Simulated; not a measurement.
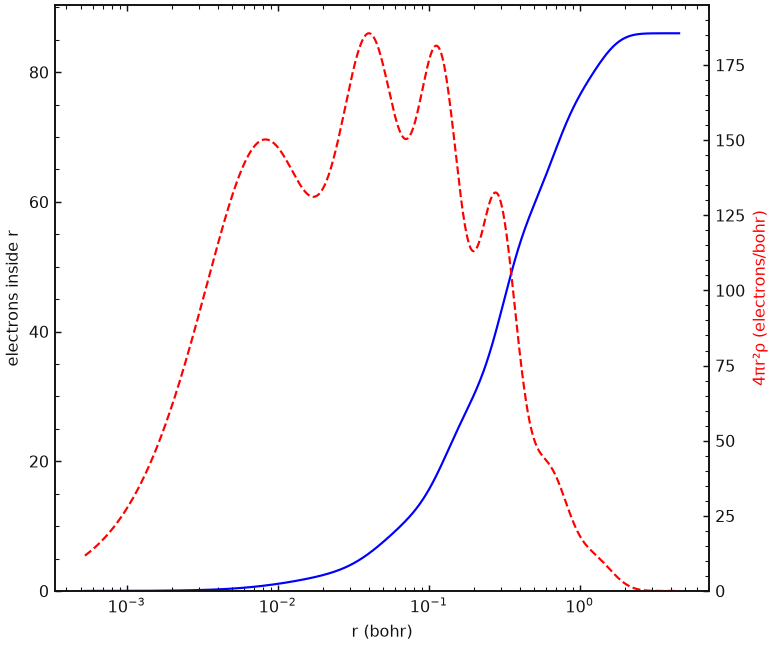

Am⁹⁺ (Z = 95, 86 electrons) in the configuration [Rn]. Computed with the in-house radial solver: Dirac Kohn-Sham, BLYP, spin-unpolarised, spherical densities, finite nucleus.

The plot shows the number of electrons inside radius r (solid) and the radial density 4πr²ρ (dashed).

**Describe it and give its main numbers.**

The count levels off at 86 electrons. Half of them lie within 0.301 bohr, 90 % within 1.05 bohr and 99 % within 1.93 bohr. The radial density has minima at 0.0172, 0.0709 and 0.199 bohr, where the count stands at 2.1, 10.9 and 30.2; these part the shells that the density resolves.

The run behind this took 0.22 s (wall time) on one thread (processor not recorded).
